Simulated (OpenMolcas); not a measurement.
## Single-point calculation, with input and output: C2H7NSi (part 1 of 3)

- system: C2H7NSi
- method: CASPT2/cc-pVDZ (OpenMolcas 26.06)

A bond length was changed on purpose from its optimised value.

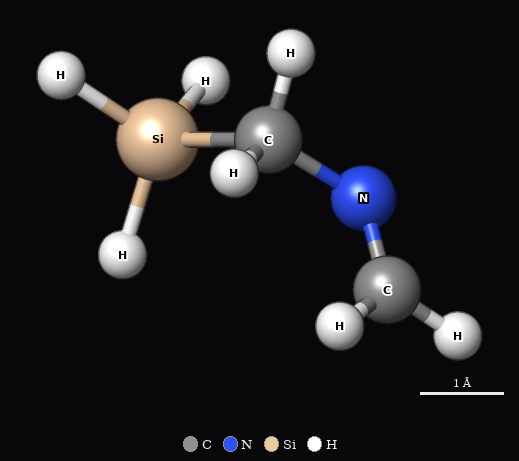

*The structure as given in the input (ball-and-stick view, seen at a tilt).*

Bond lengths as drawn: C–H 1.09 to 1.10 Å, C–N 1.26 to 1.44 Å, C–Si 1.89 Å and H–Si 1.49 to 1.71 Å.

**Input**
```
&GATEWAY
  BasLib=$CurrDir
  Coord
  11
  angstrom
  C       -0.506460       1.933152       0.530701
  N       -0.865660       0.776952       0.184801
  C       -0.166060      -0.353148       0.729401
  Si       0.839240      -1.193548      -0.635899
  H       -1.012960       2.797352       0.103601
  H        0.299840       2.122852       1.253401
  H       -0.896960      -1.087548       1.084701
  H        0.498140      -0.097848       1.571301
  H        1.862540      -0.247448      -1.153099
  H       -0.179800      -1.683000      -1.914500
  H        1.522840      -2.386248      -0.065599
  Basis=cc-pVDZ
  Group=NoSym

&SEWARD

&RASSCF
  FileOrb=$CurrDir/step2.RasOrb
  Spin=1
  Nactel=2 0 0
  Inactive=19
  Ras2=2
  OrbListing=Few

&CASPT2
  IPEA=0.25
  Imaginary=0.1
  Frozen=8
```

Hardware: 1 thread of Intel Xeon @ 2.90GHz (Ice Lake), 64 GiB of memory available, shared host.

Command:
```bash
export MOLCAS_MEM=1860
pymolcas step3.input > step3.log
```

**What the program printed**
```
--- Start Module: gateway ---

                                              &GATEWAY

                       available to each process: 1.9 GB of memory, 1 thread

 Basis Set     1 Label: C.CC-PVDZ
 Basis set is read from library:.
 basistype.tbl is not found

 Basis Set     2 Label: N.CC-PVDZ
 Basis set is read from library:.
 basistype.tbl is not found

 Basis Set     3 Label: C.CC-PVDZ
 Basis set is read from library:.
 basistype.tbl is not found

 Basis Set     4 Label: SI.CC-PVDZ
 Basis set is read from library:.
 basistype.tbl is not found

 Basis Set     5 Label: H.CC-PVDZ
 Basis set is read from library:.
 basistype.tbl is not found

++    Symmetry information:
      ---------------------

                    Character Table for C1

                             E
                    a        1  x, y, xy, Rz, z, xz, Ry, yz, Rx, I
--

++    Basis set information:
      ----------------------

      Basis set label: C.CC-PVDZ.........

      Electronic valence basis set:
      ------------------
      Associated Effective Charge   6.000000 au
      Associated Actual Charge      6.000000 au
      Nuclear Model: Point charge

      Shell  nPrim  nBasis  Cartesian Spherical Contaminant
         s       9       3        X
         p       4       2        X
         d       1       1                 X

      Basis set label: N.CC-PVDZ.........

      Electronic valence basis set:
      ------------------
      Associated Effective Charge   7.000000 au
      Associated Actual Charge      7.000000 au
      Nuclear Model: Point charge

      Shell  nPrim  nBasis  Cartesian Spherical Contaminant
         s       9       3        X
         p       4       2        X
         d       1       1                 X

      Basis set label: C.CC-PVDZ.........

      Electronic valence basis set:
      ------------------
      Associated Effective Charge   6.000000 au
      Associated Actual Charge      6.000000 au
      Nuclear Model: Point charge

      Shell  nPrim  nBasis  Cartesian Spherical Contaminant
         s       9       3        X
         p       4       2        X
         d       1       1                 X

      Basis set label: SI.CC-PVDZ.........

      Electronic valence basis set:
      ------------------
      Associated Effective Charge  14.000000 au
      Associated Actual Charge     14.000000 au
      Nuclear Model: Point charge

      Shell  nPrim  nBasis  Cartesian Spherical Contaminant
         s      12       4        X
         p       8       3        X
         d       1       1                 X

      Basis set label: H.CC-PVDZ.........

      Electronic valence basis set:
      ------------------
      Associated Effective Charge   1.000000 au
      Associated Actual Charge      1.000000 au
      Nuclear Model: Point charge

      Shell  nPrim  nBasis  Cartesian Spherical Contaminant
         s       4       2        X
         p       1       1        X
--

++    Molecular structure info:
      -------------------------

                    ************************************************
                    **** Cartesian Coordinates / bohr, angstrom ****
                    ************************************************

     Center  Label                x              y              z                     x              y              z
        1      C1              -0.957071       3.653128       1.002880             -0.506460       1.933152       0.530701
        2      N2              -1.635860       1.468226       0.349223             -0.865660       0.776952       0.184801
        3      C3              -0.313808      -0.667353       1.378368             -0.166060      -0.353148       0.729401
        4      SI4              1.585934      -2.255479      -1.201675              0.839240      -1.193548      -0.635899
        5      H5              -1.914217       5.286229       0.195778             -1.012960       2.797352       0.103601
        6      H6               0.566615       4.011609       2.368585              0.299840       2.122852       1.253401
        7      H7              -1.695009      -2.055168       2.049788             -0.896960      -1.087548       1.084701
        8      H8               0.941348      -0.184906       2.969329              0.498140      -0.097848       1.571301
        9      H9               3.519690      -0.467609      -2.179041              1.862540      -0.247448      -1.153099
       10      H10             -0.339773      -3.180409      -3.617881             -0.179800      -1.683000      -1.914500
       11      H11              2.877751      -4.509355      -0.123964              1.522840      -2.386248      -0.065599

                    ***************************************
                    *    InterNuclear Distances / bohr    *
                    ***************************************

               1 C1            2 N2            3 C3            4 SI4           5 H5            6 H6
    1 C1       0.000000
    2 N2       2.379457        0.000000
    3 C3       4.384214        2.714344        0.000000
    4 SI4      6.799894        5.162482        3.576001        0.000000
    5 H5       2.057805        3.831210        6.277338        8.430972        0.000000
    6 H6       2.077325        3.923967        4.862958        7.284377        3.535573        0.000000
    7 H7       5.850232        3.912765        2.069916        4.623496        7.575059        6.482465
    8 H8       4.711838        4.029864        2.083105        4.701067        6.766104        4.255826
    9 H9       6.866330        6.059644        5.233619        2.809117        8.262794        7.033132
   10 H10      8.272225        6.247205        5.592730        3.225196        9.418430        9.401299
   11 H11      9.088551        7.505203        5.215748        2.812510       10.909567        9.173929

               7 H7            8 H8            9 H9           10 H10          11 H11
    7 H7       0.000000
    8 H8       3.360627        0.000000
    9 H9       6.899016        5.764849        0.000000
   10 H10      5.935090        7.348853        4.932038        0.000000
   11 H11      5.626576        5.658531        4.579426        4.932140        0.000000

                    *******************************************
                    *    InterNuclear Distances / angstrom    *
                    *******************************************

               1 C1            2 N2            3 C3            4 SI4           5 H5            6 H6
    1 C1       0.000000
    2 N2       1.259154        0.000000
    3 C3       2.320026        1.436369        0.000000
    4 SI4      3.598349        2.731868        1.892338        0.000000
    5 H5       1.088944        2.027389        3.321824        4.461478        0.000000
    6 H6       1.099273        2.076474        2.573366        3.854726        1.870945        0.000000
    7 H7       3.095809        2.070546        1.095352        2.446649        4.008549        3.430373
    8 H8       2.493397        2.132512        1.102332        2.487698        3.580468        2.252086
    9 H9       3.633505        3.206625        2.769512        1.486521        4.372482        3.721773
   10 H10      4.377473        3.305878        2.959545        1.706700        4.984019        4.974953
   11 H11      4.809454        3.971582        2.760055        1.488316        5.773094        4.854634

               7 H7            8 H8            9 H9           10 H10          11 H11
    7 H7       0.000000
    8 H8       1.778367        0.000000
    9 H9       3.650802        3.050627        0.000000
   10 H10      3.140715        3.888845        2.609922        0.000000
   11 H11      2.977456        2.994366        2.423328        2.609976        0.000000

                    **************************************
                    *    Valence Bond Angles / degree    *
                    **************************************
                          Atom centers                 Phi
                      2 N2       1 C1       5 H5       119.23
                      2 N2       1 C1       6 H6       123.25
                      5 H5       1 C1       6 H6       117.52
                      1 C1       2 N2       3 C3       118.64
                      2 N2       3 C3       7 H7       109.00
                      2 N2       3 C3       8 H8       113.63
                      7 H7       3 C3       8 H8       108.04
                      9 H9       4 SI4     11 H11      109.10

           ***************************************************************
           *              Valence Dihedral Angles / degree               *
           ***************************************************************
                    Atom centers                       Phi1     Phi2     Theta
           3 C3       2 N2       1 C1       5 H5        118.64   119.23   178.40
           3 C3       2 N2       1 C1       6 H6        118.64   123.25    -1.82
           1 C1       2 N2       3 C3       7 H7        118.64   109.00   132.52
           1 C1       2 N2       3 C3       8 H8        118.64   113.63    11.99
--

            Nuclear Potential Energy            155.62597115 au

--- Stop Module: gateway /rc=_RC_ALL_IS_WELL_ ---

--- Start Module: seward ---

                                              &SEWARD

                       available to each process: 1.9 GB of memory, 1 thread

               SEWARD will generate:
                  Multipole Moment integrals up to order  2
                  Kinetic Energy integrals
                  Nuclear Attraction integrals (point charge)
                  One-Electron Hamiltonian integrals
                  Velocity integrals
                  Orbital angular momentum around (  0.1396  -0.1071   0.0208 )
                  Velocity quadrupole around (  0.1396  -0.1071   0.0208 )
                  Two-Electron Repulsion integrals

                   Integrals are discarded if absolute value <: 1.00E-14
                   Integral cutoff threshold is set to       <: 1.00E-16

            Nuclear Potential Energy            155.62597115 au

      Basis set specifications :
      Symmetry species         a
      Basis functions           95

--- Stop Module: seward /rc=_RC_ALL_IS_WELL_ ---
--- Module seward spent 2 seconds ---

--- Start Module: rasscf ---

                                              &RASSCF

                       available to each process: 1.9 GB of memory, 1 thread

      Header of the ONEINT file:
      --------------------------

      OrdInt status: non-squared

      Cartesian coordinates in angstrom:
      -----------------------------------------------------
      No.  Label        X            Y            Z
      -----------------------------------------------------
       1   C1        -0.50646000   1.93315200   0.53070100
       2   N2        -0.86566000   0.77695200   0.18480100
       3   C3        -0.16606000  -0.35314800   0.72940100
       4   SI4        0.83924000  -1.19354800  -0.63589900
       5   H5        -1.01296000   2.79735200   0.10360100
       6   H6         0.29984000   2.12285200   1.25340100
       7   H7        -0.89696000  -1.08754800   1.08470100
       8   H8         0.49814000  -0.09784800   1.57130100
       9   H9         1.86254000  -0.24744800  -1.15309900
      10   H10       -0.17980000  -1.68300000  -1.91450000
      11   H11        1.52284000  -2.38624800  -0.06559900
      -----------------------------------------------------
      Nuclear repulsion energy =  155.62597115

++    Wave function specifications:
      -----------------------------

      Number of closed shell electrons          38
      Number of electrons in active shells       2
      Max number of holes in RAS1 space          0
      Max nr of electrons in RAS3 space          0
      Number of inactive orbitals               19
      Number of active orbitals                  2
      Number of secondary orbitals              74
      Spin quantum number                      0.0
      State symmetry                             1
--

++    Orbital specifications:
      -----------------------

      Symmetry species                           1
                                                 a
      Frozen orbitals                            0
      Inactive orbitals                         19
      Active orbitals                            2
      RAS1 orbitals                              0
      RAS2 orbitals                              2
      RAS3 orbitals                              0
      Secondary orbitals                        74
      Deleted orbitals                           0
      Number of basis functions                 95
--

++    CI expansion specifications:
      ----------------------------

      Number of CSFs                             3
      Number of spin combinations                3
      Number of determinants                     4
      Number of root(s) required                 1
      Root chosen for geometry opt.              1
      CI root used                               1

      highest root included in the CI            1
      max. size of the explicit Hamiltonian      3
--

++    Optimization specifications:
      ----------------------------

      RASSCF algorithm: Conventional
      Maximum number of macro iterations       200
      Maximum number of SX iterations          100
      Threshold for RASSCF energy            1.000E-08
      Threshold for max MO rotation          1.000E-01
      Threshold for max BLB element          1.000E-04
      Level shift parameter                  5.000E-01
      Make Quasi-Newton update
--

      The MO-coefficients are taken from the file:
      step2.RasOrb
      Title: RASSCF average (pseudo-natural) orbitals

      Total molecular charge    0.00

      ************************************************************************************************************************
      *                                            Wave function control section                                             *
      ************************************************************************************************************************

                                         RASSCF iterations: Energy and convergence statistics
                                         ----------------------------------------------------

          iter iter root      energy       change     param      element    value   shift minimum  type update hh:mm:ss
 Nr of preliminary CI iterations:   1
        1   1    3    1  -423.18116284    0.00E+00  -8.46E-06   20  43 1 -2.21E-06   0.00   0.00    SX    NO    0:00:00
        2   1    3    1  -423.18116284   -2.17E-10  -6.08E-06   20  41 1 -1.45E-06   0.00   0.00    SX    NO    0:00:00
        3   1    3    1  -423.18116284   -7.57E-11  -5.21E-06   19  21 1  9.47E-07   0.00   0.00    SX    NO    0:00:00
        4   1    3    1  -423.18116284   -4.21E-11   4.42E-06   19  21 1  8.36E-07   0.00   0.00    SX    NO    0:00:00
      Convergence after  4 iterations
        5   1    3    1  -423.18116284   -2.65E-11   4.42E-06   19  21 1  7.28E-07   0.00   0.00    SX    NO    0:00:00

      ************************************************************************************************************************
                                                      Wave function printout:
                       occupation of active orbitals, and spin coupling of open shells (u,d: Spin up or down)
      ************************************************************************************************************************

      Note: transformation to natural orbitals
      has been made, which may change the order of the CSFs.

      printout of CI-coefficients larger than  0.05 for root  1
      energy=    -423.181163
      conf/sym  11     Coeff  Weight
             1  20   0.97818 0.95684
             3  02  -0.20776 0.04316

      Natural orbitals and occupation numbers for root  1
      sym 1:   1.913675   0.086325
```

The OpenMolcas run behind this (11 atoms in its input) took 8.4 s on one thread of Intel Xeon Platinum 8375C (Ice Lake). The machine was shared with other jobs.
